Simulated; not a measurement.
**Run report: BH4Br, molecular dynamics (part 1 of 4)**

- system: BH4Br
- method: RHF/def2-SVP

It belongs to a series of runs on one base structure; here: dynamics from the highest image of the converged band. Figures and captions count atoms from 1; the log counts them from 0 in places.

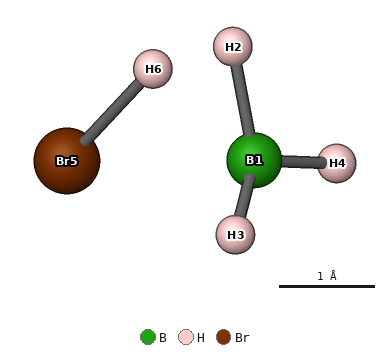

Figure 1. The starting structure (ball-and-stick view, seen at a tilt; atoms are numbered from 1 in the order of the input).

Input file
```yaml
crystal:
  periodic: [false, false, false]
  atoms:
    - { symbol: B, position_ang: [0.009416, -0.121817, 0.12741] }
    - { symbol: H, position_ang: [0.000225, 0.188987, 1.368263] }
    - { symbol: H, position_ang: [1.065778, 0.102283, -0.366597] }
    - { symbol: H, position_ang: [-1.060612, 0.032516, -0.363964] }
    - { symbol: Br, position_ang: [0.085226, -2.395279, 0.658341] }
    - { symbol: H, position_ang: [0.035966, -0.891989, 1.365749] }
basis:
  gaussian: { orbitals: def2-SVP }
hamiltonian:
  xc: hf
md:
  timestep: 0.5
  n_steps: 200
  ensemble: nve
  temperature: 100.0
  initial_velocities: maxwell_boltzmann
  seed: 7408
```

Hardware: 1 thread of Arm Neoverse V2, 128 GiB of memory available, shared host.

Launched with:
```bash
dft run input.yaml --threads 1 --pin off --max-ram 2048MiB --backend cpu --events-out ev --progress --plain --runs-dir out
```

The program's output
```
Engine: dft, aarch64-unknown-linux-gnu
Functional definition: HF
  exchange = exact_x
  correlation = 0
711 factors; integrals over basis functions are off by at most 3.7e-4 eV
mean field evaluation 1: about -70722.1197 eV, gradient 1.3e1 eV
mean field evaluation 2: about -70722.1599 eV, gradient 1.3e1 eV
mean field evaluation 4: about -70722.8818 eV, gradient 1.6e0 eV
mean field evaluation 8: about -70722.8902 eV, gradient 9.8e-2 eV
mean field -70722.89033483 eV, -2599.0182821082 hartree, gradient 2.1e-5 eV, S^2 0.000000; 0 other end points of the search recorded, 0 dependent functions left out
the calculation of the forces begins
reference -70722.89033483 eV, -2599.0182821082 hartree; 22, 22 occupied and 44, 44 virtual orbitals, 711 factors
md step     0: t =     0.00 fs  T =   100.0 K  F+E_penalty+E_count = -70722.89033483 eV  E_kin = 0.051704 eV  conserved = -70722.83863083 eV  (32 SCF iters)
these checks for a lower state are left out or cut short: starts, cluster_reference, orbital_swaps, neighbouring_geometries, increment
711 factors; integrals over basis functions are off by at most 3.7e-4 eV
mean field evaluation 16: about -70722.8877 eV, gradient 1.3e-3 eV
mean field -70722.88774864 eV, -2599.0181870676 hartree, gradient 1.4e-5 eV, S^2 0.000000; 0 other end points of the search recorded, 0 dependent functions left out
the calculation of the forces begins
reference -70722.88774864 eV, -2599.0181870676 hartree; 22, 22 occupied and 44, 44 virtual orbitals, 711 factors
md step     1: t =     0.50 fs  T =    95.0 K  F+E_penalty+E_count = -70722.88774864 eV  E_kin = 0.049141 eV  conserved = -70722.83860753 eV  (25 SCF iters)
[... from here on the SCF iterations and repeated set-up lines of each step are left out, up to the last step ...]
md step     2: t =     1.00 fs  T =    81.9 K  F+E_penalty+E_count = -70722.88085261 eV  E_kin = 0.042347 eV  conserved = -70722.83850531 eV  (25 SCF iters)
md step     3: t =     1.50 fs  T =    63.8 K  F+E_penalty+E_count = -70722.87131002 eV  E_kin = 0.032962 eV  conserved = -70722.83834780 eV  (25 SCF iters)
md step     4: t =     2.00 fs  T =    45.3 K  F+E_penalty+E_count = -70722.86162124 eV  E_kin = 0.023438 eV  conserved = -70722.83818310 eV  (25 SCF iters)
md step     5: t =     2.50 fs  T =    31.5 K  F+E_penalty+E_count = -70722.85437136 eV  E_kin = 0.016303 eV  conserved = -70722.83806805 eV  (25 SCF iters)
md step     6: t =     3.00 fs  T =    25.7 K  F+E_penalty+E_count = -70722.85135728 eV  E_kin = 0.013314 eV  conserved = -70722.83804361 eV  (25 SCF iters)
md step     7: t =     3.50 fs  T =    28.7 K  F+E_penalty+E_count = -70722.85296372 eV  E_kin = 0.014849 eV  conserved = -70722.83811503 eV  (25 SCF iters)
md step     8: t =     4.00 fs  T =    38.4 K  F+E_penalty+E_count = -70722.85808175 eV  E_kin = 0.019832 eV  conserved = -70722.83824988 eV  (26 SCF iters)
md step     9: t =     4.50 fs  T =    50.7 K  F+E_penalty+E_count = -70722.86459908 eV  E_kin = 0.026204 eV  conserved = -70722.83839521 eV  (25 SCF iters)
md step    10: t =     5.00 fs  T =    61.3 K  F+E_penalty+E_count = -70722.87020986 eV  E_kin = 0.031708 eV  conserved = -70722.83850205 eV  (25 SCF iters)
md step    11: t =     5.50 fs  T =    67.0 K  F+E_penalty+E_count = -70722.87317738 eV  E_kin = 0.034634 eV  conserved = -70722.83854292 eV  (25 SCF iters)
md step    12: t =     6.00 fs  T =    66.3 K  F+E_penalty+E_count = -70722.87277923 eV  E_kin = 0.034263 eV  conserved = -70722.83851583 eV  (25 SCF iters)
md step    13: t =     6.50 fs  T =    59.8 K  F+E_penalty+E_count = -70722.86936235 eV  E_kin = 0.030925 eV  conserved = -70722.83843774 eV  (25 SCF iters)
md step    14: t =     7.00 fs  T =    49.8 K  F+E_penalty+E_count = -70722.86409733 eV  E_kin = 0.025763 eV  conserved = -70722.83833406 eV  (25 SCF iters)
md step    15: t =     7.50 fs  T =    39.4 K  F+E_penalty+E_count = -70722.85858603 eV  E_kin = 0.020356 eV  conserved = -70722.83823034 eV  (25 SCF iters)
md step    16: t =     8.00 fs  T =    31.5 K  F+E_penalty+E_count = -70722.85445552 eV  E_kin = 0.016308 eV  conserved = -70722.83814735 eV  (25 SCF iters)
md step    17: t =     8.50 fs  T =    28.9 K  F+E_penalty+E_count = -70722.85301970 eV  E_kin = 0.014920 eV  conserved = -70722.83809937 eV  (24 SCF iters)
md step    18: t =     9.00 fs  T =    32.8 K  F+E_penalty+E_count = -70722.85504265 eV  E_kin = 0.016948 eV  conserved = -70722.83809420 eV  (25 SCF iters)
md step    19: t =     9.50 fs  T =    43.5 K  F+E_penalty+E_count = -70722.86061121 eV  E_kin = 0.022479 eV  conserved = -70722.83813253 eV  (25 SCF iters)
md step    20: t =    10.00 fs  T =    59.8 K  F+E_penalty+E_count = -70722.86912199 eV  E_kin = 0.030914 eV  conserved = -70722.83820816 eV  (26 SCF iters)
md step    21: t =    10.50 fs  T =    79.5 K  F+E_penalty+E_count = -70722.87938859 eV  E_kin = 0.041082 eV  conserved = -70722.83830672 eV  (26 SCF iters)
md step    22: t =    11.00 fs  T =    99.6 K  F+E_penalty+E_count = -70722.88988041 eV  E_kin = 0.051475 eV  conserved = -70722.83840562 eV  (25 SCF iters)
md step    23: t =    11.50 fs  T =   117.2 K  F+E_penalty+E_count = -70722.89908748 eV  E_kin = 0.060611 eV  conserved = -70722.83847648 eV  (25 SCF iters)
md step    24: t =    12.00 fs  T =   130.5 K  F+E_penalty+E_count = -70722.90596650 eV  E_kin = 0.067475 eV  conserved = -70722.83849163 eV  (34 SCF iters)
md step    25: t =    12.50 fs  T =   139.1 K  F+E_penalty+E_count = -70722.91036307 eV  E_kin = 0.071929 eV  conserved = -70722.83843452 eV  (33 SCF iters)
md step    26: t =    13.00 fs  T =   144.9 K  F+E_penalty+E_count = -70722.91324906 eV  E_kin = 0.074938 eV  conserved = -70722.83831116 eV  (32 SCF iters)
md step    27: t =    13.50 fs  T =   151.7 K  F+E_penalty+E_count = -70722.91660996 eV  E_kin = 0.078455 eV  conserved = -70722.83815456 eV  (32 SCF iters)
md step    28: t =    14.00 fs  T =   164.2 K  F+E_penalty+E_count = -70722.92291875 eV  E_kin = 0.084901 eV  conserved = -70722.83801815 eV  (33 SCF iters)
md step    29: t =    14.50 fs  T =   186.4 K  F+E_penalty+E_count = -70722.93431954 eV  E_kin = 0.096365 eV  conserved = -70722.83795416 eV  (32 SCF iters)
md step    30: t =    15.00 fs  T =   220.2 K  F+E_penalty+E_count = -70722.95184101 eV  E_kin = 0.113852 eV  conserved = -70722.83798948 eV  (33 SCF iters)
md step    31: t =    15.50 fs  T =   264.7 K  F+E_penalty+E_count = -70722.97499871 eV  E_kin = 0.136885 eV  conserved = -70722.83811354 eV  (33 SCF iters)
md step    32: t =    16.00 fs  T =   316.6 K  F+E_penalty+E_count = -70723.00196693 eV  E_kin = 0.163681 eV  conserved = -70722.83828578 eV  (32 SCF iters)
md step    33: t =    16.50 fs  T =   370.9 K  F+E_penalty+E_count = -70723.03021099 eV  E_kin = 0.191755 eV  conserved = -70722.83845549 eV  (33 SCF iters)
md step    34: t =    17.00 fs  T =   423.0 K  F+E_penalty+E_count = -70723.05728278 eV  E_kin = 0.218702 eV  conserved = -70722.83858031 eV  (32 SCF iters)
md step    35: t =    17.50 fs  T =   469.7 K  F+E_penalty+E_count = -70723.08150577 eV  E_kin = 0.242875 eV  conserved = -70722.83863073 eV  (32 SCF iters)
md step    36: t =    18.00 fs  T =   510.3 K  F+E_penalty+E_count = -70723.10245093 eV  E_kin = 0.263863 eV  conserved = -70722.83858776 eV  (32 SCF iters)
md step    37: t =    18.50 fs  T =   546.9 K  F+E_penalty+E_count = -70723.12121164 eV  E_kin = 0.282765 eV  conserved = -70722.83844630 eV  (32 SCF iters)
md step    38: t =    19.00 fs  T =   584.4 K  F+E_penalty+E_count = -70723.14040555 eV  E_kin = 0.302171 eV  conserved = -70722.83823410 eV  (32 SCF iters)
md step    39: t =    19.50 fs  T =   629.8 K  F+E_penalty+E_count = -70723.16364151 eV  E_kin = 0.325612 eV  conserved = -70722.83802934 eV  (32 SCF iters)
md step    40: t =    20.00 fs  T =   689.1 K  F+E_penalty+E_count = -70723.19424641 eV  E_kin = 0.356305 eV  conserved = -70722.83794145 eV  (32 SCF iters)
md step    41: t =    20.50 fs  T =   765.1 K  F+E_penalty+E_count = -70723.23360526 eV  E_kin = 0.395564 eV  conserved = -70722.83804150 eV  (32 SCF iters)
md step    42: t =    21.00 fs  T =   854.6 K  F+E_penalty+E_count = -70723.28015023 eV  E_kin = 0.441854 eV  conserved = -70722.83829576 eV  (32 SCF iters)
md step    43: t =    21.50 fs  T =   950.3 K  F+E_penalty+E_count = -70723.32991403 eV  E_kin = 0.491333 eV  conserved = -70722.83858086 eV  (32 SCF iters)
md step    44: t =    22.00 fs  T =  1043.7 K  F+E_penalty+E_count = -70723.37841331 eV  E_kin = 0.539644 eV  conserved = -70722.83876935 eV  (32 SCF iters)
md step    45: t =    22.50 fs  T =  1129.1 K  F+E_penalty+E_count = -70723.42261318 eV  E_kin = 0.583809 eV  conserved = -70722.83880382 eV  (32 SCF iters)
md step    46: t =    23.00 fs  T =  1205.2 K  F+E_penalty+E_count = -70723.46185931 eV  E_kin = 0.623152 eV  conserved = -70722.83870691 eV  (34 SCF iters)
md step    47: t =    23.50 fs  T =  1274.6 K  F+E_penalty+E_count = -70723.49757072 eV  E_kin = 0.659022 eV  conserved = -70722.83854826 eV  (32 SCF iters)
md step    48: t =    24.00 fs  T =  1341.8 K  F+E_penalty+E_count = -70723.53216313 eV  E_kin = 0.693755 eV  conserved = -70722.83840777 eV  (32 SCF iters)
md step    49: t =    24.50 fs  T =  1410.8 K  F+E_penalty+E_count = -70723.56778152 eV  E_kin = 0.729430 eV  conserved = -70722.83835117 eV  (32 SCF iters)
md step    50: t =    25.00 fs  T =  1483.2 K  F+E_penalty+E_count = -70723.60526403 eV  E_kin = 0.766854 eV  conserved = -70722.83841001 eV  (32 SCF iters)
md step    51: t =    25.50 fs  T =  1557.2 K  F+E_penalty+E_count = -70723.64367917 eV  E_kin = 0.805121 eV  conserved = -70722.83855812 eV  (31 SCF iters)
md step    52: t =    26.00 fs  T =  1628.7 K  F+E_penalty+E_count = -70723.68079164 eV  E_kin = 0.842094 eV  conserved = -70722.83869723 eV  (31 SCF iters)
md step    53: t =    26.50 fs  T =  1694.1 K  F+E_penalty+E_count = -70723.71460914 eV  E_kin = 0.875918 eV  conserved = -70722.83869094 eV  (30 SCF iters)
md step    54: t =    27.00 fs  T =  1754.0 K  F+E_penalty+E_count = -70723.74537635 eV  E_kin = 0.906893 eV  conserved = -70722.83848320 eV  (31 SCF iters)
md step    55: t =    27.50 fs  T =  1814.3 K  F+E_penalty+E_count = -70723.77625718 eV  E_kin = 0.938041 eV  conserved = -70722.83821649 eV  (31 SCF iters)
md step    56: t =    28.00 fs  T =  1881.8 K  F+E_penalty+E_count = -70723.81112790 eV  E_kin = 0.972966 eV  conserved = -70722.83816156 eV  (31 SCF iters)
md step    57: t =    28.50 fs  T =  1957.8 K  F+E_penalty+E_count = -70723.85069978 eV  E_kin = 1.012272 eV  conserved = -70722.83842816 eV  (31 SCF iters)
md step    58: t =    29.00 fs  T =  2035.1 K  F+E_penalty+E_count = -70723.89102922 eV  E_kin = 1.052219 eV  conserved = -70722.83881008 eV  (31 SCF iters)
md step    59: t =    29.50 fs  T =  2103.4 K  F+E_penalty+E_count = -70723.92651485 eV  E_kin = 1.087518 eV  conserved = -70722.83899690 eV  (31 SCF iters)
md step    60: t =    30.00 fs  T =  2157.6 K  F+E_penalty+E_count = -70723.95444437 eV  E_kin = 1.115578 eV  conserved = -70722.83886668 eV  (31 SCF iters)
md step    61: t =    30.50 fs  T =  2201.7 K  F+E_penalty+E_count = -70723.97690492 eV  E_kin = 1.138373 eV  conserved = -70722.83853185 eV  (32 SCF iters)
md step    62: t =    31.00 fs  T =  2245.4 K  F+E_penalty+E_count = -70723.99917825 eV  E_kin = 1.160977 eV  conserved = -70722.83820118 eV  (32 SCF iters)
md step    63: t =    31.50 fs  T =  2298.7 K  F+E_penalty+E_count = -70724.02654324 eV  E_kin = 1.188497 eV  conserved = -70722.83804617 eV  (32 SCF iters)
md step    64: t =    32.00 fs  T =  2366.2 K  F+E_penalty+E_count = -70724.06154332 eV  E_kin = 1.223400 eV  conserved = -70722.83814373 eV  (33 SCF iters)
md step    65: t =    32.50 fs  T =  2445.2 K  F+E_penalty+E_count = -70724.10273429 eV  E_kin = 1.264272 eV  conserved = -70722.83846215 eV  (32 SCF iters)
md step    66: t =    33.00 fs  T =  2526.6 K  F+E_penalty+E_count = -70724.14520657 eV  E_kin = 1.306344 eV  conserved = -70722.83886286 eV  (32 SCF iters)
md step    67: t =    33.50 fs  T =  2598.8 K  F+E_penalty+E_count = -70724.18282315 eV  E_kin = 1.343690 eV  conserved = -70722.83913308 eV  (33 SCF iters)
md step    68: t =    34.00 fs  T =  2654.4 K  F+E_penalty+E_count = -70724.21151590 eV  E_kin = 1.372413 eV  conserved = -70722.83910263 eV  (33 SCF iters)
md step    69: t =    34.50 fs  T =  2694.1 K  F+E_penalty+E_count = -70724.23177710 eV  E_kin = 1.392960 eV  conserved = -70722.83881746 eV  (31 SCF iters)
md step    70: t =    35.00 fs  T =  2725.6 K  F+E_penalty+E_count = -70724.24783497 eV  E_kin = 1.409254 eV  conserved = -70722.83858092 eV  (31 SCF iters)
md step    71: t =    35.50 fs  T =  2755.1 K  F+E_penalty+E_count = -70724.26316855 eV  E_kin = 1.424486 eV  conserved = -70722.83868229 eV  (31 SCF iters)
md step    72: t =    36.00 fs  T =  2779.9 K  F+E_penalty+E_count = -70724.27638305 eV  E_kin = 1.437324 eV  conserved = -70722.83905859 eV  (32 SCF iters)
md step    73: t =    36.50 fs  T =  2790.4 K  F+E_penalty+E_count = -70724.28210119 eV  E_kin = 1.442735 eV  conserved = -70722.83936583 eV  (32 SCF iters)
md step    74: t =    37.00 fs  T =  2778.4 K  F+E_penalty+E_count = -70724.27589833 eV  E_kin = 1.436541 eV  conserved = -70722.83935700 eV  (32 SCF iters)
md step    75: t =    37.50 fs  T =  2744.3 K  F+E_penalty+E_count = -70724.25800622 eV  E_kin = 1.418934 eV  conserved = -70722.83907184 eV  (31 SCF iters)
md step    76: t =    38.00 fs  T =  2696.4 K  F+E_penalty+E_count = -70724.23287957 eV  E_kin = 1.394158 eV  conserved = -70722.83872178 eV  (31 SCF iters)
md step    77: t =    38.50 fs  T =  2644.9 K  F+E_penalty+E_count = -70724.20604454 eV  E_kin = 1.367534 eV  conserved = -70722.83851006 eV  (32 SCF iters)
md step    78: t =    39.00 fs  T =  2596.3 K  F+E_penalty+E_count = -70724.18092021 eV  E_kin = 1.342386 eV  conserved = -70722.83853419 eV  (33 SCF iters)
md step    79: t =    39.50 fs  T =  2550.0 K  F+E_penalty+E_count = -70724.15721970 eV  E_kin = 1.318449 eV  conserved = -70722.83877021 eV  (33 SCF iters)
md step    80: t =    40.00 fs  T =  2499.3 K  F+E_penalty+E_count = -70724.13130442 eV  E_kin = 1.292217 eV  conserved = -70722.83908730 eV  (33 SCF iters)
md step    81: t =    40.50 fs  T =  2435.0 K  F+E_penalty+E_count = -70724.09828220 eV  E_kin = 1.259002 eV  conserved = -70722.83928036 eV  (33 SCF iters)
md step    82: t =    41.00 fs  T =  2352.0 K  F+E_penalty+E_count = -70724.05524588 eV  E_kin = 1.216092 eV  conserved = -70722.83915401 eV  (33 SCF iters)
md step    83: t =    41.50 fs  T =  2254.3 K  F+E_penalty+E_count = -70724.00422378 eV  E_kin = 1.165546 eV  conserved = -70722.83867746 eV  (33 SCF iters)
md step    84: t =    42.00 fs  T =  2155.3 K  F+E_penalty+E_count = -70723.95248232 eV  E_kin = 1.114381 eV  conserved = -70722.83810174 eV  (26 SCF iters)
md step    85: t =    42.50 fs  T =  2071.2 K  F+E_penalty+E_count = -70723.90868136 eV  E_kin = 1.070870 eV  conserved = -70722.83781143 eV  (26 SCF iters)
md step    86: t =    43.00 fs  T =  2010.1 K  F+E_penalty+E_count = -70723.87725616 eV  E_kin = 1.039308 eV  conserved = -70722.83794848 eV  (29 SCF iters)
md step    87: t =    43.50 fs  T =  1969.1 K  F+E_penalty+E_count = -70723.85635299 eV  E_kin = 1.018084 eV  conserved = -70722.83826870 eV  (28 SCF iters)
md step    88: t =    44.00 fs  T =  1939.6 K  F+E_penalty+E_count = -70723.84130262 eV  E_kin = 1.002869 eV  conserved = -70722.83843384 eV  (27 SCF iters)
md step    89: t =    44.50 fs  T =  1917.2 K  F+E_penalty+E_count = -70723.82959874 eV  E_kin = 0.991270 eV  conserved = -70722.83832850 eV  (27 SCF iters)
md step    90: t =    45.00 fs  T =  1904.5 K  F+E_penalty+E_count = -70723.82278140 eV  E_kin = 0.984709 eV  conserved = -70722.83807202 eV  (32 SCF iters)
md step    91: t =    45.50 fs  T =  1908.8 K  F+E_penalty+E_count = -70723.82476674 eV  E_kin = 0.986910 eV  conserved = -70722.83785658 eV  (26 SCF iters)
md step    92: t =    46.00 fs  T =  1936.2 K  F+E_penalty+E_count = -70723.83889808 eV  E_kin = 1.001076 eV  conserved = -70722.83782211 eV  (27 SCF iters)
md step    93: t =    46.50 fs  T =  1987.7 K  F+E_penalty+E_count = -70723.86571903 eV  E_kin = 1.027711 eV  conserved = -70722.83800819 eV  (26 SCF iters)
md step    94: t =    47.00 fs  T =  2057.8 K  F+E_penalty+E_count = -70723.90230585 eV  E_kin = 1.063953 eV  conserved = -70722.83835284 eV  (28 SCF iters)
md step    95: t =    47.50 fs  T =  2136.3 K  F+E_penalty+E_count = -70723.94327553 eV  E_kin = 1.104575 eV  conserved = -70722.83870077 eV  (28 SCF iters)
md step    96: t =    48.00 fs  T =  2213.4 K  F+E_penalty+E_count = -70723.98326795 eV  E_kin = 1.144419 eV  conserved = -70722.83884942 eV  (26 SCF iters)
md step    97: t =    48.50 fs  T =  2284.9 K  F+E_penalty+E_count = -70724.02005264 eV  E_kin = 1.181377 eV  conserved = -70722.83867531 eV  (28 SCF iters)
md step    98: t =    49.00 fs  T =  2355.7 K  F+E_penalty+E_count = -70724.05627359 eV  E_kin = 1.217980 eV  conserved = -70722.83829368 eV  (28 SCF iters)
md step    99: t =    49.50 fs  T =  2435.9 K  F+E_penalty+E_count = -70724.09754005 eV  E_kin = 1.259479 eV  conserved = -70722.83806074 eV  (26 SCF iters)
md step   100: t =    50.00 fs  T =  2531.5 K  F+E_penalty+E_count = -70724.14714383 eV  E_kin = 1.308882 eV  conserved = -70722.83826201 eV  (26 SCF iters)
md step   101: t =    50.50 fs  T =  2636.5 K  F+E_penalty+E_count = -70724.20195180 eV  E_kin = 1.363156 eV  conserved = -70722.83879533 eV  (26 SCF iters)
md step   102: t =    51.00 fs  T =  2736.0 K  F+E_penalty+E_count = -70724.25387969 eV  E_kin = 1.414598 eV  conserved = -70722.83928131 eV  (31 SCF iters)
md step   103: t =    51.50 fs  T =  2816.0 K  F+E_penalty+E_count = -70724.29542508 eV  E_kin = 1.455982 eV  conserved = -70722.83944346 eV  (32 SCF iters)
md step   104: t =    52.00 fs  T =  2871.4 K  F+E_penalty+E_count = -70724.32389058 eV  E_kin = 1.484606 eV  conserved = -70722.83928429 eV  (32 SCF iters)
md step   105: t =    52.50 fs  T =  2906.1 K  F+E_penalty+E_count = -70724.34153451 eV  E_kin = 1.502553 eV  conserved = -70722.83898177 eV  (32 SCF iters)
md step   106: t =    53.00 fs  T =  2928.6 K  F+E_penalty+E_count = -70724.35292496 eV  E_kin = 1.514194 eV  conserved = -70722.83873109 eV  (32 SCF iters)
md step   107: t =    53.50 fs  T =  2946.1 K  F+E_penalty+E_count = -70724.36188127 eV  E_kin = 1.523226 eV  conserved = -70722.83865534 eV  (32 SCF iters)
md step   108: t =    54.00 fs  T =  2960.5 K  F+E_penalty+E_count = -70724.36949032 eV  E_kin = 1.530713 eV  conserved = -70722.83877764 eV  (32 SCF iters)
md step   109: t =    54.50 fs  T =  2968.3 K  F+E_penalty+E_count = -70724.37375111 eV  E_kin = 1.534738 eV  conserved = -70722.83901306 eV  (32 SCF iters)
```

Run time: the run behind this (6 atoms in its input) took 2.2 min of wall time on one thread of Arm Neoverse V2. The machine was shared, so the time is rough. The program was a development build.
